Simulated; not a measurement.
**Single-point calculation of SiH$_{2}$O$_{2}$F (charge +1)**

- system: SiH$_{2}$O$_{2}$F, charge +1
- method: B2PLYP/def2-TZVP, RKS

The geometry was optimised with wB97X-V/def2-SVP.

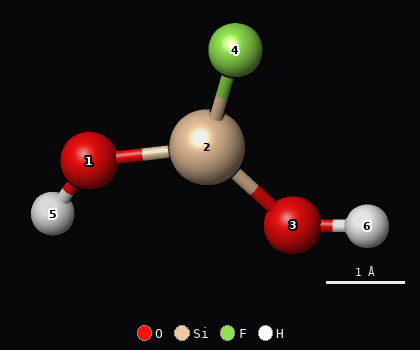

*The structure as given in the input (ball-and-stick view, seen at a tilt; atoms are numbered from 1 in the order of the input).*

Bond lengths as drawn: F–Si 1.56 Å, H–O 0.97 Å and O–Si 1.57 Å.

### Input file
```yaml
crystal:
  periodic: [false, false, false]
  atoms:
    - {symbol: O, position_ang: [-0.841934, 1.110989, -0.623459]}
    - {symbol: Si, position_ang: [0.023081, -0.160804, -0.330329]}
    - {symbol: O, position_ang: [0.582349, -0.507282, 1.094426]}
    - {symbol: F, position_ang: [0.303691, -1.083157, -1.557673]}
    - {symbol: H, position_ang: [-1.147687, 1.825781, -0.041516]}
    - {symbol: H, position_ang: [1.122501, -1.249726, 1.412451]}
basis:
  gaussian:
    orbitals: def2-TZVP
total_charge: 1
hamiltonian:
  xc: {name: B2PLYP}
correlation:
  frozen_orbitals: {F: 1, H: 0, O: 1, Si: 5}
```

Machine: 1 thread of AMD EPYC (Zen 5), 32 GiB of memory available, shared host.

Run as:
```bash
dft run run.yaml --threads 1 --pin off --max-ram 3480MiB --events-out events.jsonl --progress --plain --runs-dir runs
```

### Output
```
Functional definition: B2PLYP
  name "B2PLYP"
  parameter a = 0.53
  parameter c = 0.27
  exchange = (1 - a)*b88_x + a*exact_x
  correlation = (1 - c)*lyp_c + c*(mp2_os + mp2_ss)
931 factors; integrals over basis functions are off by at most 1.2e-3 eV
mean field evaluation 1: about -14692.0779 eV, gradient 9.8e1 eV
mean field evaluation 2: about -14692.3166 eV, gradient 9.8e1 eV
mean field evaluation 4: about -14705.8069 eV, gradient 5.0e0 eV
mean field evaluation 8: about -14705.9184 eV, gradient 6.1e-1 eV
mean field evaluation 16: about -14705.9190 eV, gradient 6.6e-5 eV
mean field -14705.91902734 eV, -540.4325562246 hartree, gradient 3.0e-6 eV, S^2 0.000000; 0 other end points of the search recorded, 0 dependent functions left out
8 core orbitals not correlated: weight in the atoms' cores, before any rotation towards them, 1.000 or more for the frozen orbitals, at most 0.000 for the correlated occupied ones
reference -14705.91914536 eV, -540.4325605621 hartree; 12, 12 occupied and 122, 122 virtual orbitals, 931 factors
second order -26.43574606 eV of doubles, -0.00000000 eV of singles
Total energy: -14713.05679680 eV, -540.6948644143 hartree
```

### Results in brief

| quantity | value |
| --- | --- |
| outcome | converged |
| total energy | −540.694864 hartree |
| SCF energy | −540.432561 hartree |
| basis functions | 142 |
| SCF solution under orbital rotations | stable |
| wall time | 1.8 s |
| peak memory | 0.24 GiB |
